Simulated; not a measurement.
# Run report: CH$_{5}$BNS (charge +1), molecular dynamics (part 1 of 3)

- system: CH$_{5}$BNS, charge +1
- method: UKS PBE-D4/cc-pVDZ

It belongs to a series of runs on one base structure; here: dynamics from the highest image of the converged band.

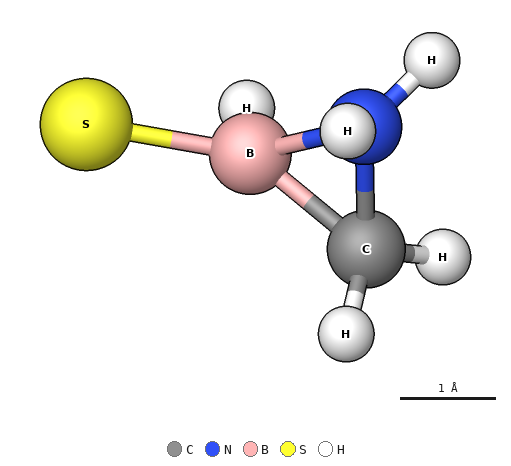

**Figure 1.** The starting structure (ball-and-stick view, seen at a tilt). Bond lengths as drawn: B–C 1.60 Å, B–H 1.27 Å, B–N 1.58 Å, B–S 1.76 Å, C–H 1.10 Å, C–N 1.49 Å and H–N 1.03 Å.

## Results in brief

```tsv
quantity	value
outcome	finished
mean temperature over the second half	760 K
trajectory	200 steps, 100 fs
ensemble	nve
temperature in the input	100.0 K
time step	0.5 fs
potential energy (last step)	−14103.9607 eV
mean-field energy (last step)	−14103.8037 eV
largest force (length of the vector) (last step)	3.097 eV/Å
hardware	2 threads of Arm Neoverse V1, 24 GiB of memory available, shared host
wall time	8.5 min (CPU time 17 min)
peak memory	0.22 GiB
```

## Remarks

So short a trajectory is not equilibrated.

## Input file
```yaml
crystal:
  periodic: [false, false, false]
  atoms:
    - { symbol: C, position_ang: [0.22547, 0.925383, 0.087693] }
    - { symbol: "N", position_ang: [0.031409, -0.347738, 0.841986] }
    - { symbol: B, position_ang: [-0.134413, -0.402763, -0.730016] }
    - { symbol: S, position_ang: [0.354522, -1.596451, -1.921465] }
    - { symbol: H, position_ang: [-1.265032, -0.353364, -1.297841] }
    - { symbol: H, position_ang: [-0.54035, 1.691481, 0.271363] }
    - { symbol: H, position_ang: [1.269883, 1.271534, 0.030113] }
    - { symbol: H, position_ang: [-0.803807, -0.409776, 1.443843] }
    - { symbol: H, position_ang: [0.862318, -0.778306, 1.274312] }
total_charge: 1
magnetization:
  spin_polarized: true
basis:
  gaussian: { orbitals: cc-pVDZ }
hamiltonian:
  xc: pbe
  dispersion: d4
md:
  timestep: 0.5
  n_steps: 200
  ensemble: nve
  temperature: 100.0
  initial_velocities: maxwell_boltzmann
  seed: 5733
```

Launch command:
```bash
dft run input.yaml --threads 2 --pin off --max-ram 3072MiB --backend cpu --events-out ev --progress --plain --runs-dir out
```

## Log
```
Engine: dft, aarch64-unknown-linux-gnu
Functional definition: PBE
  parameter kappa = 0.804
  parameter beta = 0.06672455060314922
  exchange = pbe_x(kappa = kappa, mu = beta*pi^2/3)
  correlation = pbe_c(beta = beta)
1073 factors; their error is unknown
mean field evaluation 1: about -14082.1198 eV, gradient 6.2e1 eV
mean field evaluation 2: about -14000.7689 eV, gradient 1.3e2 eV
mean field evaluation 4: about -14091.5210 eV, gradient 3.5e1 eV
mean field evaluation 8: about -14102.1818 eV, gradient 1.2e0 eV
mean field evaluation 16: about -14102.1438 eV, gradient 3.4e-3 eV
mean field evaluation 32: about -14102.2986 eV, gradient 7.5e-3 eV
mean field -14102.29859529 eV, -518.2499144957 hartree, gradient 3.5e-5 eV, S^2 0.656276; 7 other end points of the search recorded, 0 dependent functions left out
the calculation of the forces begins
reference -14102.29862653 eV, -518.2499156438 hartree; 19, 19 occupied and 66, 66 virtual orbitals, 1073 factors
md step     0: t =     0.00 fs  T =   100.0 K  F+E_penalty+E_count = -14102.44267379 eV  E_kin = 0.090482 eV  conserved = -14102.35219179 eV  (147 SCF iters)
these checks for a lower state are left out or cut short: starts, cluster_reference, orbital_swaps, neighbouring_geometries, increment
1073 factors; their error is unknown
mean field -14102.29692825 eV, -518.2498532329 hartree, gradient 2.8e-5 eV, S^2 0.663545; 0 other end points of the search recorded, 0 dependent functions left out
the calculation of the forces begins
reference -14102.29695947 eV, -518.2498543802 hartree; 19, 19 occupied and 66, 66 virtual orbitals, 1073 factors
md step     1: t =     0.50 fs  T =    98.2 K  F+E_penalty+E_count = -14102.44102306 eV  E_kin = 0.088858 eV  conserved = -14102.35216459 eV  (41 SCF iters)
[... from here on the SCF iterations and repeated set-up lines of each step are left out, up to the last step ...]
md step     2: t =     1.00 fs  T =    93.3 K  F+E_penalty+E_count = -14102.43650362 eV  E_kin = 0.084416 eV  conserved = -14102.35208751 eV  (42 SCF iters)
md step     3: t =     1.50 fs  T =    86.6 K  F+E_penalty+E_count = -14102.43032640 eV  E_kin = 0.078339 eV  conserved = -14102.35198784 eV  (41 SCF iters)
md step     4: t =     2.00 fs  T =    79.7 K  F+E_penalty+E_count = -14102.42405566 eV  E_kin = 0.072156 eV  conserved = -14102.35190015 eV  (42 SCF iters)
md step     5: t =     2.50 fs  T =    74.3 K  F+E_penalty+E_count = -14102.41906683 eV  E_kin = 0.067213 eV  conserved = -14102.35185362 eV  (34 SCF iters)
md step     6: t =     3.00 fs  T =    71.0 K  F+E_penalty+E_count = -14102.41609288 eV  E_kin = 0.064232 eV  conserved = -14102.35186059 eV  (34 SCF iters)
md step     7: t =     3.50 fs  T =    69.8 K  F+E_penalty+E_count = -14102.41503402 eV  E_kin = 0.063122 eV  conserved = -14102.35191211 eV  (34 SCF iters)
md step     8: t =     4.00 fs  T =    69.8 K  F+E_penalty+E_count = -14102.41509543 eV  E_kin = 0.063113 eV  conserved = -14102.35198290 eV  (42 SCF iters)
md step     9: t =     4.50 fs  T =    69.8 K  F+E_penalty+E_count = -14102.41517992 eV  E_kin = 0.063138 eV  conserved = -14102.35204226 eV  (41 SCF iters)
md step    10: t =     5.00 fs  T =    68.9 K  F+E_penalty+E_count = -14102.41436717 eV  E_kin = 0.062301 eV  conserved = -14102.35206611 eV  (41 SCF iters)
md step    11: t =     5.50 fs  T =    66.6 K  F+E_penalty+E_count = -14102.41229053 eV  E_kin = 0.060245 eV  conserved = -14102.35204570 eV  (42 SCF iters)
md step    12: t =     6.00 fs  T =    63.3 K  F+E_penalty+E_count = -14102.40927321 eV  E_kin = 0.057283 eV  conserved = -14102.35199046 eV  (41 SCF iters)
md step    13: t =     6.50 fs  T =    60.0 K  F+E_penalty+E_count = -14102.40618027 eV  E_kin = 0.054256 eV  conserved = -14102.35192398 eV  (34 SCF iters)
md step    14: t =     7.00 fs  T =    57.7 K  F+E_penalty+E_count = -14102.40405051 eV  E_kin = 0.052176 eV  conserved = -14102.35187440 eV  (34 SCF iters)
md step    15: t =     7.50 fs  T =    57.2 K  F+E_penalty+E_count = -14102.40366064 eV  E_kin = 0.051799 eV  conserved = -14102.35186208 eV  (34 SCF iters)
md step    16: t =     8.00 fs  T =    58.9 K  F+E_penalty+E_count = -14102.40520872 eV  E_kin = 0.053318 eV  conserved = -14102.35189099 eV  (33 SCF iters)
md step    17: t =     8.50 fs  T =    62.2 K  F+E_penalty+E_count = -14102.40825164 eV  E_kin = 0.056304 eV  conserved = -14102.35194743 eV  (34 SCF iters)
md step    18: t =     9.00 fs  T =    66.2 K  F+E_penalty+E_count = -14102.41191696 eV  E_kin = 0.059910 eV  conserved = -14102.35200678 eV  (34 SCF iters)
md step    19: t =     9.50 fs  T =    69.9 K  F+E_penalty+E_count = -14102.41528531 eV  E_kin = 0.063241 eV  conserved = -14102.35204454 eV  (42 SCF iters)
md step    20: t =    10.00 fs  T =    72.6 K  F+E_penalty+E_count = -14102.41777275 eV  E_kin = 0.065727 eV  conserved = -14102.35204613 eV  (42 SCF iters)
md step    21: t =    10.50 fs  T =    74.4 K  F+E_penalty+E_count = -14102.41935739 eV  E_kin = 0.067345 eV  conserved = -14102.35201260 eV  (43 SCF iters)
md step    22: t =    11.00 fs  T =    75.8 K  F+E_penalty+E_count = -14102.42056541 eV  E_kin = 0.068606 eV  conserved = -14102.35195929 eV  (43 SCF iters)
md step    23: t =    11.50 fs  T =    77.7 K  F+E_penalty+E_count = -14102.42222989 eV  E_kin = 0.070320 eV  conserved = -14102.35191014 eV  (35 SCF iters)
md step    24: t =    12.00 fs  T =    80.9 K  F+E_penalty+E_count = -14102.42511753 eV  E_kin = 0.073229 eV  conserved = -14102.35188809 eV  (35 SCF iters)
md step    25: t =    12.50 fs  T =    85.8 K  F+E_penalty+E_count = -14102.42957025 eV  E_kin = 0.077664 eV  conserved = -14102.35190609 eV  (36 SCF iters)
md step    26: t =    13.00 fs  T =    92.1 K  F+E_penalty+E_count = -14102.43530431 eV  E_kin = 0.083343 eV  conserved = -14102.35196161 eV  (36 SCF iters)
md step    27: t =    13.50 fs  T =    98.8 K  F+E_penalty+E_count = -14102.44145169 eV  E_kin = 0.089415 eV  conserved = -14102.35203715 eV  (44 SCF iters)
md step    28: t =    14.00 fs  T =   104.7 K  F+E_penalty+E_count = -14102.44683575 eV  E_kin = 0.094729 eV  conserved = -14102.35210629 eV  (44 SCF iters)
md step    29: t =    14.50 fs  T =   108.6 K  F+E_penalty+E_count = -14102.45038420 eV  E_kin = 0.098241 eV  conserved = -14102.35214366 eV  (44 SCF iters)
md step    30: t =    15.00 fs  T =   109.8 K  F+E_penalty+E_count = -14102.45152638 eV  E_kin = 0.099392 eV  conserved = -14102.35213389 eV  (44 SCF iters)
md step    31: t =    15.50 fs  T =   108.7 K  F+E_penalty+E_count = -14102.45042569 eV  E_kin = 0.098347 eV  conserved = -14102.35207910 eV  (42 SCF iters)
md step    32: t =    16.00 fs  T =   106.0 K  F+E_penalty+E_count = -14102.44794648 eV  E_kin = 0.095949 eV  conserved = -14102.35199794 eV  (45 SCF iters)
md step    33: t =    16.50 fs  T =   103.3 K  F+E_penalty+E_count = -14102.44536120 eV  E_kin = 0.093442 eV  conserved = -14102.35191893 eV  (45 SCF iters)
md step    34: t =    17.00 fs  T =   101.7 K  F+E_penalty+E_count = -14102.44390690 eV  E_kin = 0.092038 eV  conserved = -14102.35186890 eV  (36 SCF iters)
md step    35: t =    17.50 fs  T =   102.2 K  F+E_penalty+E_count = -14102.44437137 eV  E_kin = 0.092510 eV  conserved = -14102.35186169 eV  (37 SCF iters)
md step    36: t =    18.00 fs  T =   105.0 K  F+E_penalty+E_count = -14102.44687724 eV  E_kin = 0.094984 eV  conserved = -14102.35189354 eV  (37 SCF iters)
md step    37: t =    18.50 fs  T =   109.4 K  F+E_penalty+E_count = -14102.45093708 eV  E_kin = 0.098990 eV  conserved = -14102.35194689 eV  (46 SCF iters)
md step    38: t =    19.00 fs  T =   114.6 K  F+E_penalty+E_count = -14102.45572689 eV  E_kin = 0.103728 eV  conserved = -14102.35199885 eV  (46 SCF iters)
md step    39: t =    19.50 fs  T =   119.8 K  F+E_penalty+E_count = -14102.46044043 eV  E_kin = 0.108409 eV  conserved = -14102.35203133 eV  (46 SCF iters)
md step    40: t =    20.00 fs  T =   124.4 K  F+E_penalty+E_count = -14102.46457132 eV  E_kin = 0.112534 eV  conserved = -14102.35203736 eV  (48 SCF iters)
md step    41: t =    20.50 fs  T =   128.2 K  F+E_penalty+E_count = -14102.46802350 eV  E_kin = 0.116002 eV  conserved = -14102.35202193 eV  (48 SCF iters)
md step    42: t =    21.00 fs  T =   131.6 K  F+E_penalty+E_count = -14102.47103577 eV  E_kin = 0.119038 eV  conserved = -14102.35199784 eV  (48 SCF iters)
md step    43: t =    21.50 fs  T =   134.8 K  F+E_penalty+E_count = -14102.47398329 eV  E_kin = 0.122004 eV  conserved = -14102.35197901 eV  (48 SCF iters)
md step    44: t =    22.00 fs  T =   138.4 K  F+E_penalty+E_count = -14102.47716092 eV  E_kin = 0.125187 eV  conserved = -14102.35197421 eV  (48 SCF iters)
md step    45: t =    22.50 fs  T =   142.2 K  F+E_penalty+E_count = -14102.48064416 eV  E_kin = 0.128660 eV  conserved = -14102.35198438 eV  (48 SCF iters)
md step    46: t =    23.00 fs  T =   146.2 K  F+E_penalty+E_count = -14102.48427308 eV  E_kin = 0.132270 eV  conserved = -14102.35200336 eV  (49 SCF iters)
md step    47: t =    23.50 fs  T =   150.0 K  F+E_penalty+E_count = -14102.48774715 eV  E_kin = 0.135726 eV  conserved = -14102.35202153 eV  (50 SCF iters)
md step    48: t =    24.00 fs  T =   153.3 K  F+E_penalty+E_count = -14102.49077936 eV  E_kin = 0.138750 eV  conserved = -14102.35202940 eV  (49 SCF iters)
md step    49: t =    24.50 fs  T =   156.1 K  F+E_penalty+E_count = -14102.49324727 eV  E_kin = 0.141226 eV  conserved = -14102.35202103 eV  (49 SCF iters)
md step    50: t =    25.00 fs  T =   158.4 K  F+E_penalty+E_count = -14102.49528178 eV  E_kin = 0.143284 eV  conserved = -14102.35199778 eV  (46 SCF iters)
md step    51: t =    25.50 fs  T =   160.6 K  F+E_penalty+E_count = -14102.49724370 eV  E_kin = 0.145275 eV  conserved = -14102.35196893 eV  (50 SCF iters)
md step    52: t =    26.00 fs  T =   163.2 K  F+E_penalty+E_count = -14102.49957609 eV  E_kin = 0.147627 eV  conserved = -14102.35194916 eV  (50 SCF iters)
md step    53: t =    26.50 fs  T =   166.5 K  F+E_penalty+E_count = -14102.50257673 eV  E_kin = 0.150625 eV  conserved = -14102.35195188 eV  (50 SCF iters)
md step    54: t =    27.00 fs  T =   170.4 K  F+E_penalty+E_count = -14102.50619451 eV  E_kin = 0.154213 eV  conserved = -14102.35198165 eV  (50 SCF iters)
md step    55: t =    27.50 fs  T =   174.5 K  F+E_penalty+E_count = -14102.50996474 eV  E_kin = 0.157935 eV  conserved = -14102.35202972 eV  (51 SCF iters)
md step    56: t =    28.00 fs  T =   178.0 K  F+E_penalty+E_count = -14102.51314342 eV  E_kin = 0.161066 eV  conserved = -14102.35207753 eV  (49 SCF iters)
md step    57: t =    28.50 fs  T =   180.0 K  F+E_penalty+E_count = -14102.51499510 eV  E_kin = 0.162891 eV  conserved = -14102.35210446 eV  (49 SCF iters)
md step    58: t =    29.00 fs  T =   180.2 K  F+E_penalty+E_count = -14102.51511075 eV  E_kin = 0.163014 eV  conserved = -14102.35209724 eV  (49 SCF iters, 3 dispersion substeps)
md step    59: t =    29.50 fs  T =   178.5 K  F+E_penalty+E_count = -14102.51360998 eV  E_kin = 0.161554 eV  conserved = -14102.35205643 eV  (49 SCF iters, 3 dispersion substeps)
md step    60: t =    30.00 fs  T =   175.9 K  F+E_penalty+E_count = -14102.51113255 eV  E_kin = 0.159136 eV  conserved = -14102.35199620 eV  (50 SCF iters, 3 dispersion substeps)
md step    61: t =    30.50 fs  T =   173.2 K  F+E_penalty+E_count = -14102.50861776 eV  E_kin = 0.156679 eV  conserved = -14102.35193871 eV  (50 SCF iters, 3 dispersion substeps)
md step    62: t =    31.00 fs  T =   171.4 K  F+E_penalty+E_count = -14102.50696141 eV  E_kin = 0.155057 eV  conserved = -14102.35190481 eV  (49 SCF iters, 3 dispersion substeps)
md step    63: t =    31.50 fs  T =   171.1 K  F+E_penalty+E_count = -14102.50669402 eV  E_kin = 0.154789 eV  conserved = -14102.35190529 eV  (49 SCF iters, 3 dispersion substeps)
md step    64: t =    32.00 fs  T =   172.3 K  F+E_penalty+E_count = -14102.50781307 eV  E_kin = 0.155876 eV  conserved = -14102.35193715 eV  (49 SCF iters, 3 dispersion substeps)
md step    65: t =    32.50 fs  T =   174.4 K  F+E_penalty+E_count = -14102.50982771 eV  E_kin = 0.157842 eV  conserved = -14102.35198597 eV  (188 SCF iters, 3 dispersion substeps)
md step    66: t =    33.00 fs  T =   176.8 K  F+E_penalty+E_count = -14102.51197922 eV  E_kin = 0.159946 eV  conserved = -14102.35203335 eV  (50 SCF iters, 3 dispersion substeps)
md step    67: t =    33.50 fs  T =   178.5 K  F+E_penalty+E_count = -14102.51352992 eV  E_kin = 0.161466 eV  conserved = -14102.35206357 eV  (50 SCF iters, 3 dispersion substeps)
md step    68: t =    34.00 fs  T =   179.0 K  F+E_penalty+E_count = -14102.51400789 eV  E_kin = 0.161939 eV  conserved = -14102.35206898 eV  (51 SCF iters, 3 dispersion substeps)
md step    69: t =    34.50 fs  T =   178.2 K  F+E_penalty+E_count = -14102.51332723 eV  E_kin = 0.161276 eV  conserved = -14102.35205138 eV  (51 SCF iters, 3 dispersion substeps)
md step    70: t =    35.00 fs  T =   176.5 K  F+E_penalty+E_count = -14102.51175992 eV  E_kin = 0.159739 eV  conserved = -14102.35202050 eV  (51 SCF iters, 3 dispersion substeps)
md step    71: t =    35.50 fs  T =   174.4 K  F+E_penalty+E_count = -14102.50978282 eV  E_kin = 0.157793 eV  conserved = -14102.35199017 eV  (50 SCF iters, 3 dispersion substeps)
md step    72: t =    36.00 fs  T =   172.3 K  F+E_penalty+E_count = -14102.50786164 eV  E_kin = 0.155889 eV  conserved = -14102.35197281 eV  (51 SCF iters, 3 dispersion substeps)
md step    73: t =    36.50 fs  T =   170.5 K  F+E_penalty+E_count = -14102.50625906 eV  E_kin = 0.154285 eV  conserved = -14102.35197385 eV  (50 SCF iters, 3 dispersion substeps)
md step    74: t =    37.00 fs  T =   169.1 K  F+E_penalty+E_count = -14102.50495292 eV  E_kin = 0.152964 eV  conserved = -14102.35198881 eV  (50 SCF iters, 3 dispersion substeps)
md step    75: t =    37.50 fs  T =   167.7 K  F+E_penalty+E_count = -14102.50370794 eV  E_kin = 0.151703 eV  conserved = -14102.35200513 eV  (48 SCF iters, 3 dispersion substeps)
md step    76: t =    38.00 fs  T =   166.1 K  F+E_penalty+E_count = -14102.50227055 eV  E_kin = 0.150262 eV  conserved = -14102.35200858 eV  (50 SCF iters, 3 dispersion substeps)
md step    77: t =    38.50 fs  T =   164.2 K  F+E_penalty+E_count = -14102.50058919 eV  E_kin = 0.148599 eV  conserved = -14102.35199062 eV  (47 SCF iters, 3 dispersion substeps)
md step    78: t =    39.00 fs  T =   162.5 K  F+E_penalty+E_count = -14102.49894271 eV  E_kin = 0.146989 eV  conserved = -14102.35195397 eV  (48 SCF iters, 3 dispersion substeps)
md step    79: t =    39.50 fs  T =   161.3 K  F+E_penalty+E_count = -14102.49789647 eV  E_kin = 0.145983 eV  conserved = -14102.35191327 eV  (51 SCF iters, 3 dispersion substeps)
md step    80: t =    40.00 fs  T =   161.6 K  F+E_penalty+E_count = -14102.49808375 eV  E_kin = 0.146197 eV  conserved = -14102.35188709 eV  (51 SCF iters, 3 dispersion substeps)
md step    81: t =    40.50 fs  T =   163.6 K  F+E_penalty+E_count = -14102.49990907 eV  E_kin = 0.148018 eV  conserved = -14102.35189145 eV  (48 SCF iters, 3 dispersion substeps)
md step    82: t =    41.00 fs  T =   167.3 K  F+E_penalty+E_count = -14102.50330638 eV  E_kin = 0.151377 eV  conserved = -14102.35192980 eV  (50 SCF iters, 3 dispersion substeps)
md step    83: t =    41.50 fs  T =   172.1 K  F+E_penalty+E_count = -14102.50768788 eV  E_kin = 0.155698 eV  conserved = -14102.35199033 eV  (50 SCF iters, 3 dispersion substeps)
md step    84: t =    42.00 fs  T =   176.9 K  F+E_penalty+E_count = -14102.51212852 eV  E_kin = 0.160079 eV  conserved = -14102.35204956 eV  (50 SCF iters, 3 dispersion substeps)
md step    85: t =    42.50 fs  T =   180.9 K  F+E_penalty+E_count = -14102.51572402 eV  E_kin = 0.163641 eV  conserved = -14102.35208296 eV  (50 SCF iters, 3 dispersion substeps)
md step    86: t =    43.00 fs  T =   183.3 K  F+E_penalty+E_count = -14102.51797094 eV  E_kin = 0.165896 eV  conserved = -14102.35207508 eV  (49 SCF iters, 3 dispersion substeps)
md step    87: t =    43.50 fs  T =   184.5 K  F+E_penalty+E_count = -14102.51900715 eV  E_kin = 0.166981 eV  conserved = -14102.35202592 eV  (50 SCF iters, 3 dispersion substeps)
md step    88: t =    44.00 fs  T =   185.3 K  F+E_penalty+E_count = -14102.51960787 eV  E_kin = 0.167656 eV  conserved = -14102.35195229 eV  (49 SCF iters, 3 dispersion substeps)
```
